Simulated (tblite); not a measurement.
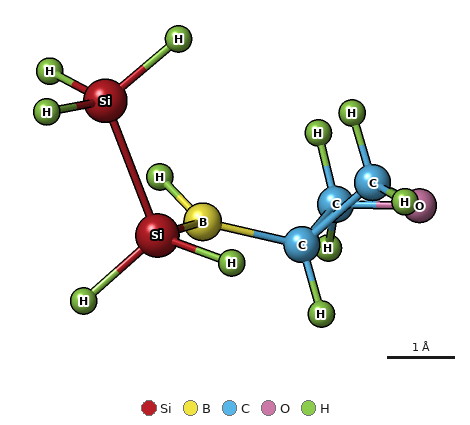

**Figure 1.** The input geometry (ball-and-stick view, seen at a tilt).

## Run report: C₃H₁₁BOSi₂, geometry relaxation (part 1 of 4)

The run: geometry relaxation of C₃H₁₁BOSi₂, SMILES [SiH3][SiH2]BC1COC1. Method and program: GFN2-xTB geometry optimisation, gas phase (tblite 0.8.0).

It belongs to a series of runs on one base structure; here: BH inserted into a Si-C bond.

## Input file
```
{"job": {"kind": "relax", "xc": "GFN2-xTB", "basis": "xTB"}, "charge": 0, "multiplicity": 1}
Si     2.982800     0.774300    -0.513700
Si     1.671900    -1.053300    -0.532100
B      0.058600    -0.521400     0.412900
C     -1.370400    -0.627700    -0.250200
C     -2.464900     0.209100     0.410400
O     -3.032100     0.255000    -0.886500
C     -1.698500     0.353000    -1.342300
H      2.984600     1.268000     0.888800
H      2.466500     1.792500    -1.433900
H      4.330800     0.349400    -0.811200
H      1.270200    -1.438500    -1.880100
H      2.349700    -2.161900     0.193700
H      0.210900     0.165900     1.373000
H     -1.682100    -1.644200    -0.533000
H     -2.164800     1.256700     0.658200
H     -3.048400    -0.333400     1.169800
H     -1.538400     0.001000    -2.364200
H     -1.335300     1.361700    -1.100800
```

The first line tells a small driver script what to run in tblite; the rest is the geometry in Å.

Run on 1 CPU thread, shared host.

Command:
```bash
OMP_NUM_THREADS=1 python <driver script> task.json out
```

## Log
```
step      E/eV     max force
  0    -562.54687    3.461
  1    -562.82806    1.221
  2    -562.97061    1.011
  3    -563.08840    0.868
  4    -563.16525    0.630
  5    -563.24788    0.769
  6    -563.31551    0.720
  7    -563.37618    0.647
  8    -563.42134    0.589
  9    -563.46173    0.568
 10    -563.49622    0.530
 11    -563.52449    0.400
 12    -563.54984    0.347
 13    -563.56989    0.307
 14    -563.58310    0.285
 15    -563.59392    0.296
 16    -563.60550    0.255
 17    -563.61623    0.243
 18    -563.62534    0.228
 19    -563.63299    0.183
 20    -563.63896    0.234
 21    -563.64474    0.227
 22    -563.65052    0.207
 23    -563.65586    0.163
 24    -563.66117    0.194
 25    -563.66648    0.246
 26    -563.67087    0.175
 27    -563.67596    0.138
 28    -563.68267    0.179
 29    -563.68660    0.160
 30    -563.69089    0.148
 31    -563.69402    0.147
 32    -563.69763    0.139
 33    -563.70080    0.124
 34    -563.70334    0.142
 35    -563.70586    0.108
 36    -563.70844    0.108
 37    -563.71157    0.124
 38    -563.71362    0.125
 39    -563.71506    0.102
 40    -563.71621    0.114
 41    -563.71746    0.083
 42    -563.71850    0.065
 43    -563.71921    0.053
 44    -563.71969    0.077
 45    -563.72014    0.074
 46    -563.72055    0.049
 47    -563.72085    0.034
 48    -563.72107    0.032
 49    -563.72130    0.044
 50    -563.72164    0.045
 51    -563.72215    0.043
 52    -563.72276    0.060
 53    -563.72330    0.060
 54    -563.72369    0.042
 55    -563.72399    0.040
 56    -563.72431    0.038
 57    -563.72472    0.043
 58    -563.72529    0.061
 59    -563.72604    0.064
 60    -563.72684    0.068
 61    -563.72759    0.068
 62    -563.72830    0.070
 63    -563.72912    0.075
 64    -563.73013    0.075
 65    -563.73133    0.096
 66    -563.73261    0.091
 67    -563.73384    0.089
 68    -563.73500    0.090
 69    -563.73609    0.086
 70    -563.73693    0.055
 71    -563.73742    0.042
 72    -563.73771    0.038
 73    -563.73804    0.041
 74    -563.73856    0.060
 75    -563.73922    0.063
 76    -563.73985    0.055
 77    -563.74030    0.051
 78    -563.74061    0.042
 79    -563.74090    0.041
 80    -563.74124    0.058
 81    -563.74177    0.066
 82    -563.74235    0.070
 83    -563.74295    0.058
 84    -563.74350    0.047
 85    -563.74398    0.048
 86    -563.74452    0.063
 87    -563.74530    0.079
 88    -563.74639    0.072
 89    -563.74757    0.067
 90    -563.74856    0.064
 91    -563.74947    0.074
 92    -563.75073    0.113
 93    -563.75258    0.130
 94    -563.75435    0.173
 95    -563.75508    0.155
 96    -563.75725    0.070
 97    -563.75791    0.056
 98    -563.75879    0.065
 99    -563.75943    0.058
100    -563.76031    0.049
101    -563.76087    0.047
102    -563.76139    0.049
103    -563.76192    0.051
104    -563.76255    0.057
105    -563.76316    0.058
106    -563.76362    0.042
107    -563.76388    0.032
108    -563.76401    0.028
109    -563.76409    0.026
110    -563.76417    0.018
111    -563.76424    0.017
112    -563.76428    0.012
113    -563.76431    0.013
114    -563.76435    0.014
115    -563.76439    0.015
116    -563.76443    0.016
117    -563.76447    0.013
118    -563.76450    0.012
119    -563.76452    0.010
120    -563.76454    0.012
121    -563.76458    0.013
122    -563.76462    0.014
123    -563.76467    0.015
124    -563.76471    0.013
125    -563.76475    0.015
126    -563.76480    0.018
127    -563.76486    0.019
128    -563.76492    0.015
129    -563.76496    0.018
130    -563.76500    0.017
131    -563.76503    0.016
132    -563.76507    0.013
133    -563.76512    0.016
134    -563.76517    0.022
135    -563.76526    0.028
136    -563.76538    0.032
137    -563.76552    0.026
138    -563.76565    0.023
139    -563.76576    0.026
140    -563.76586    0.026
141    -563.76599    0.030
142    -563.76615    0.034
143    -563.76630    0.041
144    -563.76645    0.034
145    -563.76659    0.035
146    -563.76676    0.031
147    -563.76683    0.031
148    -563.76692    0.023
149    -563.76698    0.014
150    -563.76703    0.018
151    -563.76708    0.018
152    -563.76714    0.021
153    -563.76721    0.023
154    -563.76727    0.020
155    -563.76735    0.019
156    -563.76745    0.021
157    -563.76757    0.029
158    -563.76767    0.033
159    -563.76783    0.029
160    -563.76800    0.027
161    -563.76818    0.038
162    -563.76839    0.052
163    -563.76856    0.061
164    -563.76691    0.149
165    -563.76896    0.031
166    -563.76918    0.029
167    -563.76958    0.129
168    -563.76991    0.033
169    -563.77023    0.030
170    -563.77080    0.047
171    -563.77132    0.033
172    -563.77161    0.069
173    -563.77192    0.043
174    -563.77205    0.048
175    -563.77235    0.034
176    -563.77253    0.030
177    -563.77270    0.024
178    -563.77281    0.033
179    -563.77293    0.045
180    -563.77308    0.045
181    -563.77324    0.047
182    -563.77334    0.026
183    -563.77342    0.028
184    -563.77350    0.025
185    -563.77363    0.026
186    -563.77376    0.031
187    -563.77389    0.030
188    -563.77399    0.032
189    -563.77405    0.020
190    -563.77411    0.017
191    -563.77418    0.018
192    -563.77425    0.024
193    -563.77436    0.025
194    -563.77449    0.041
195    -563.77465    0.030
196    -563.77482    0.030
197    -563.77502    0.024
198    -563.77517    0.031
199    -563.77532    0.029
200    -563.77540    0.029
201    -563.77547    0.016
202    -563.77551    0.012
203    -563.77555    0.011
204    -563.77558    0.013
205    -563.77561    0.011
206    -563.77563    0.010
```

## Trajectory as extended XYZ (Å, eV, eV/Å), 45 of the 207 frames kept, from step=0 to step=206
```
18
Properties=species:S:1:pos:R:3:forces:R:3 step=0 energy=-562.54687
Si    2.9828    0.7743   -0.5137    0.2290   0.5470   0.4030
Si    1.6719   -1.0533   -0.5321   -0.7980  -0.8710   0.5080
B     0.0586   -0.5214    0.4129    0.3560   0.1800   0.0440
C    -1.3704   -0.6277   -0.2502    2.6700   0.4550   2.1550
C    -2.4649    0.2091    0.4104   -1.0300  -1.5540   0.6640
O    -3.0321    0.2550   -0.8865   -1.5870   1.6970  -0.6710
C    -1.6985    0.3530   -1.3423   -0.1720  -0.9410  -1.6030
H     2.9846    1.2680    0.8888    0.0700   0.1130  -0.4330
H     2.4665    1.7925   -1.4339    0.2080   0.0780   0.1080
H     4.3308    0.3494   -0.8112    0.4250   0.2040  -0.1640
H     1.2702   -1.4385   -1.8801    0.2390  -0.3340  -0.3040
H     2.3497   -2.1619    0.1937   -0.0270   0.0930  -0.3900
H     0.2109    0.1659    1.3730   -0.3170  -0.3100  -0.1360
H    -1.6821   -1.6442   -0.5330   -0.2200   0.5370   0.1770
H    -2.1648    1.2567    0.6582   -0.1010  -0.8980   0.5410
H    -3.0484   -0.3334    1.1698   -0.2000   0.6440  -0.1490
H    -1.5384    0.0010   -2.3642   -0.0760   0.4580  -0.1050
H    -1.3353    1.3617   -1.1008    0.3310  -0.0970  -0.6450
18
Properties=species:S:1:pos:R:3:forces:R:3 step=5 energy=-563.24788
Si    2.9993    0.7673   -0.5020    0.0070  -0.1570  -0.0690
Si    1.6302   -1.1155   -0.5213    0.1460   0.2330  -0.0500
B     0.1003   -0.4916    0.4523   -0.4360   0.1040  -0.0590
C    -1.3245   -0.5633   -0.1839   -0.0360  -0.0200  -0.1460
C    -2.5334    0.1485    0.4096   -0.0650   0.1910   0.2270
O    -3.0657    0.3779   -0.9027    0.0060  -0.1550   0.0170
C    -1.7205    0.3202   -1.3835    0.0610   0.1860  -0.1950
H     3.0011    1.3106    0.8600    0.0730   0.1010  -0.0900
H     2.5059    1.8089   -1.4136    0.1440  -0.0220   0.0850
H     4.3760    0.3975   -0.8331    0.0090   0.1770  -0.0340
H     1.3173   -1.4986   -1.9086    0.1320  -0.2020   0.0200
H     2.3685   -2.1877    0.1443    0.1050  -0.2100  -0.1150
H     0.1883    0.1518    1.4197    0.0980  -0.0320   0.3150
H    -1.6523   -1.5527   -0.4678    0.0710  -0.5960   0.0040
H    -2.1943    1.1124    0.7679    0.0020   0.5460   0.5410
H    -3.1522   -0.3086    1.1792   -0.3100  -0.2610  -0.4240
H    -1.5629    0.0191   -2.4223   -0.3000  -0.2720   0.2020
H    -1.2902    1.3101   -1.2352    0.2930   0.3900  -0.2260
18
Properties=species:S:1:pos:R:3:forces:R:3 step=9 energy=-563.46173
Si    3.0187    0.7372   -0.5089    0.0970   0.1570   0.0180
Si    1.6289   -1.1159   -0.5206   -0.0920  -0.0410   0.1340
B     0.0710   -0.4514    0.4750    0.2990  -0.1080  -0.0440
C    -1.3476   -0.5368   -0.1820    0.0380   0.0110   0.1720
C    -2.5725    0.1722    0.4334    0.0880  -0.0080  -0.1160
O    -3.0583    0.4505   -0.8923    0.1570   0.5250   0.1490
C    -1.7252    0.3469   -1.4065    0.0100  -0.1200   0.2110
H     3.0298    1.3584    0.8216    0.0550  -0.0470  -0.0040
H     2.5627    1.8156   -1.3856   -0.0200   0.0200  -0.1090
H     4.4097    0.4683   -0.8557    0.0710   0.0000  -0.0200
H     1.3794   -1.5797   -1.9120    0.0190   0.0470   0.2240
H     2.3946   -2.2400    0.0811   -0.1600   0.1610  -0.0780
H     0.1895    0.1253    1.5056   -0.0460  -0.2430  -0.2170
H    -1.6063   -1.5808   -0.4157   -0.0320   0.2030  -0.0510
H    -2.2365    1.0958    0.9420   -0.2940  -0.0910  -0.1580
H    -3.2849   -0.3507    1.0857    0.1650  -0.0540  -0.3970
H    -1.6481   -0.0379   -2.4273   -0.1940  -0.2070   0.2100
H    -1.2136    1.3293   -1.3788   -0.1630  -0.2040   0.0760
18
Properties=species:S:1:pos:R:3:forces:R:3 step=14 energy=-563.58310
Si    3.0538    0.7462   -0.5203    0.0570   0.1500   0.0070
Si    1.6333   -1.1050   -0.5044    0.1420   0.1370  -0.0210
B     0.0825   -0.4563    0.4779   -0.1090  -0.0200   0.0240
C    -1.3507   -0.5027   -0.1596   -0.0320   0.0220  -0.0060
C    -2.5901    0.1930    0.4364   -0.0800   0.0180   0.0260
O    -3.0143    0.6244   -0.8584   -0.0370  -0.0470  -0.0250
C    -1.7247    0.3466   -1.3955   -0.0570   0.0860  -0.1380
H     3.0696    1.3852    0.8045    0.0430  -0.0850  -0.0140
H     2.5971    1.8266   -1.4004   -0.0450  -0.0410  -0.0850
H     4.4546    0.5181   -0.8779   -0.0330  -0.0640   0.0110
H     1.4228   -1.6235   -1.8653   -0.1200   0.1080  -0.1270
H     2.3824   -2.2497    0.0337    0.0270   0.0050   0.2340
H     0.1879    0.0465    1.5348    0.0410  -0.0880   0.0290
H    -1.5872   -1.5480   -0.3854   -0.1200  -0.0210  -0.0270
H    -2.3362    1.0643    1.0493   -0.0150  -0.0350   0.1460
H    -3.3537   -0.4107    0.9296    0.0720  -0.0480   0.0430
H    -1.7622   -0.1379   -2.3717   -0.0110  -0.0530  -0.0070
H    -1.1738    1.2890   -1.4687    0.2750  -0.0220  -0.0700
18
Properties=species:S:1:pos:R:3:forces:R:3 step=19 energy=-563.63299
Si    3.0841    0.7864   -0.5331   -0.0690  -0.1550  -0.0490
Si    1.6658   -1.0692   -0.5047   -0.1480  -0.0260  -0.0130
B     0.0738   -0.4700    0.4753    0.0160   0.0350  -0.0350
C    -1.3658   -0.4805   -0.1570    0.0100  -0.0780  -0.0620
C    -2.6104    0.2075    0.4382    0.0670  -0.0310   0.0410
O    -2.9884    0.7167   -0.8450    0.1590   0.0220   0.0380
C    -1.7275    0.3575   -1.4080    0.1070  -0.0920   0.0580
H     3.1070    1.3777    0.8061    0.0320   0.0660   0.0220
H     2.5960    1.8253   -1.4445    0.0180   0.0190  -0.0040
H     4.4754    0.5178   -0.8882    0.0210  -0.0090  -0.0280
H     1.4057   -1.5930   -1.8665    0.0270   0.1170   0.0530
H     2.3742   -2.2285    0.0898   -0.0450   0.1730   0.0410
H     0.1952   -0.0299    1.5580   -0.0400  -0.0690   0.0490
H    -1.6208   -1.5236   -0.3788   -0.0070  -0.0450   0.0110
H    -2.3995    1.0228    1.1378    0.0420   0.0040   0.0160
H    -3.3652   -0.4538    0.8660   -0.0990   0.0200   0.0010
H    -1.8255   -0.1944   -2.3450   -0.0010   0.1150  -0.0570
H    -1.0829    1.2377   -1.5414   -0.0900  -0.0660  -0.0830
18
Properties=species:S:1:pos:R:3:forces:R:3 step=23 energy=-563.65586
Si    3.0852    0.7796   -0.5438    0.0390   0.0660   0.0320
Si    1.6465   -1.0538   -0.5041    0.0310   0.1390   0.0240
B     0.0688   -0.4668    0.4736   -0.1000  -0.0740   0.1060
C    -1.3679   -0.4930   -0.1580   -0.0350  -0.0070   0.0390
C    -2.6057    0.2043    0.4478   -0.0070  -0.0080  -0.0530
O    -2.9474    0.7583   -0.8291    0.0100   0.0500   0.0430
C    -1.7109    0.3454   -1.4099   -0.0750   0.0340  -0.0370
H     3.1309    1.3842    0.7997    0.0060  -0.0030  -0.1350
H     2.6012    1.8234   -1.4616    0.0560  -0.0520   0.0680
H     4.4826    0.5124   -0.8990   -0.0800  -0.0130  -0.0200
H     1.4003   -1.5495   -1.8667    0.0160  -0.0250  -0.0760
H     2.3610   -2.1760    0.1323   -0.0020   0.0130   0.0080
H     0.1865   -0.0823    1.5775   -0.0620  -0.0160   0.0240
H    -1.6387   -1.5326   -0.3749    0.0730  -0.0490   0.0220
H    -2.4109    0.9990    1.1804    0.1000  -0.1020  -0.0740
H    -3.3861   -0.4592    0.8399    0.0310   0.1050  -0.0760
H    -1.8508   -0.1910   -2.3519   -0.0310  -0.0480   0.0220
H    -1.0531    1.2038   -1.5934    0.0300  -0.0090   0.0830
18
Properties=species:S:1:pos:R:3:forces:R:3 step=28 energy=-563.68267
Si    3.1086    0.7898   -0.5584   -0.0280  -0.0370  -0.0340
Si    1.6295   -0.9952   -0.4970    0.0440  -0.0570  -0.0490
B     0.0397   -0.4887    0.5028   -0.0490   0.0300  -0.0250
C    -1.3850   -0.5038   -0.1538    0.0140  -0.0030  -0.0640
C    -2.6118    0.2105    0.4400    0.0070  -0.0040   0.0390
O    -2.8721    0.8833   -0.7924   -0.0030  -0.0230  -0.0690
C    -1.7090    0.3394   -1.4126    0.0840  -0.0230  -0.0130
H     3.1796    1.4120    0.7578    0.0220   0.1030   0.1450
H     2.6351    1.8193   -1.4754   -0.0320   0.1410  -0.1050
H     4.4894    0.5104   -0.9325    0.0710  -0.0810  -0.0490
H     1.4146   -1.5094   -1.8670    0.0050   0.0220   0.0690
H     2.3376   -2.1022    0.1735    0.0230  -0.0420  -0.0260
H     0.1454   -0.1833    1.6308   -0.0920  -0.0140   0.0420
H    -1.6300   -1.5544   -0.3525    0.0050  -0.0080  -0.0170
H    -2.4183    0.9198    1.2490    0.0810   0.0250   0.0230
H    -3.4331   -0.4467    0.7300   -0.1370  -0.0030   0.0290
H    -1.9377   -0.2256   -2.3227   -0.0560   0.0390   0.0410
H    -0.9911    1.1310   -1.6609    0.0420  -0.0650   0.0630
18
Properties=species:S:1:pos:R:3:forces:R:3 step=33 energy=-563.70080
Si    3.1206    0.8134   -0.5714    0.0210   0.1140   0.0080
Si    1.6235   -0.9612   -0.4874    0.0100   0.0500   0.1040
B     0.0138   -0.4996    0.5177    0.0760  -0.0370  -0.0150
C    -1.3987   -0.5265   -0.1601   -0.0280  -0.0710   0.0490
C    -2.6143    0.2074    0.4366    0.0120  -0.0120  -0.0220
O    -2.8156    0.9372   -0.7762   -0.0260   0.0690   0.0410
C    -1.6961    0.3263   -1.4124   -0.0420  -0.0250   0.0460
H     3.2161    1.4520    0.7522    0.0250  -0.0110  -0.1210
H     2.6517    1.8487   -1.5061    0.0660  -0.0340   0.0630
H     4.4935    0.4734   -0.9671   -0.1160   0.0130   0.0210
H     1.4168   -1.4687   -1.8584   -0.0120  -0.0150   0.0450
H     2.3299   -2.0614    0.1995    0.0180  -0.0420  -0.0650
H     0.0787   -0.2534    1.6658   -0.0350  -0.0120  -0.0390
H    -1.6273   -1.5803   -0.3514   -0.0640  -0.0460  -0.0350
H    -2.3841    0.8712    1.2752   -0.0610   0.0180   0.0120
H    -3.4844   -0.4129    0.6794    0.0510   0.0450   0.0330
H    -1.9992   -0.2256   -2.3050    0.0520  -0.0040  -0.0790
H    -0.9337    1.0662   -1.6721    0.0520   0.0000  -0.0450
```

Time and hardware: the GFN2-xTB geometry optimisation behind this (18 atoms in its input) took 2.5 s (wall time) on one thread of Arm Neoverse N1, with a peak memory of 0.18 GiB. The machine was shared with other jobs, which can slow a run.
